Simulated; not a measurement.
```
CELL_PARAMETERS angstrom
3.07086 0.00000 0.00000
-1.53543 2.65944 0.00000
0.00000 0.00000 22.21404
ATOMIC_POSITIONS crystal
Ta 0.33333 0.66667 0.30868
Ta 0.66667 0.33333 0.20257
N 0.00000 0.00000 0.25563
Ta 0.16667 0.33333 0.59575
Ta 0.83333 0.66667 0.48965
N 0.50000 0.00000 0.54270
```

A point of a scan over the structure, not its minimum; not relaxed (largest force 1.1 eV/Å); PAW files of the earlier set (soft_1).

Level of theory: DFT PBE+D3(BJ), scalar-relativistic, plane waves, PAW.

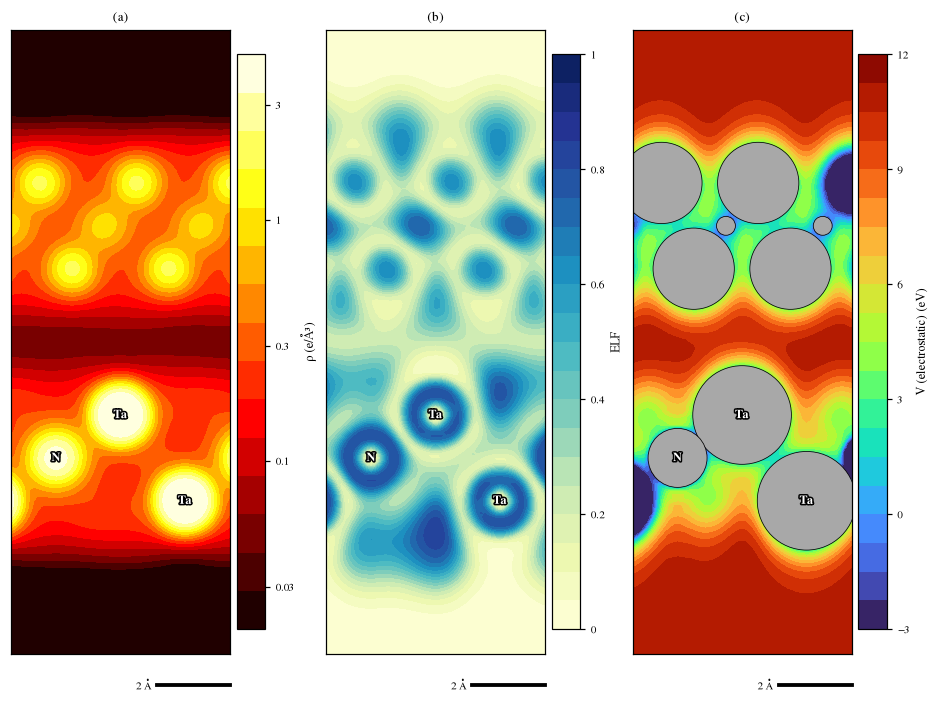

Ta$_{2}$N (slab). (a) valence charge density (pseudo); (b) electron localisation function; (c) electrostatic potential (local pseudopotential plus Hartree) felt by an electron on the (110) plane of the calculation cell, a cut from vacuum to vacuum. Grey discs cover the atomic cores in the potential map.

The density is the valence pseudo-density of a PAW calculation; it isn't the true density close to the nuclei.

What does the map show?

The section cuts through Ta and N sites.
Atoms just off the plane (Ta, 0.8 Å away and N, 0.8 Å away) can leave unmarked features too.
Ta–N (2.13 Å): ρ is about 0.66 e/Å³ halfway; the ELF peaks at about 0.80 in the valence shell of N, 0.6 Å from its nucleus, and drops to about 0.20 between the two atoms: no shared electron pair shows on this line.
Ta–Ta (2.95 Å): the density is about 0.29 e/Å³ at the midpoint; the ELF is about 0.25 at the midpoint: no localised pair shows between them.
The density dies away to nearly zero in the vacuum.
The features right at Ta lie inside the PAW spheres, where the map follows smoothed inner orbitals and isn't to be read closely.
Outside the cores the potential energy rises away from the atoms and is highest in the vacuum; its zero is arbitrary.

Metal or insulator at this level of theory?

It is metallic or semimetallic at this level of theory: no gap opens.

Run time: the PBE+D3(BJ) single point behind this (6 atoms in its input) took 39 s (wall time) on one thread of Arm Neoverse V2, with a peak memory of 0.49 GiB. Command: `dft run input.yaml --threads 1 --pin off --max-ram 3072MiB --backend cpu --events-out ev --progress --plain --runs-dir out`. The host was shared, and the program was a development build.
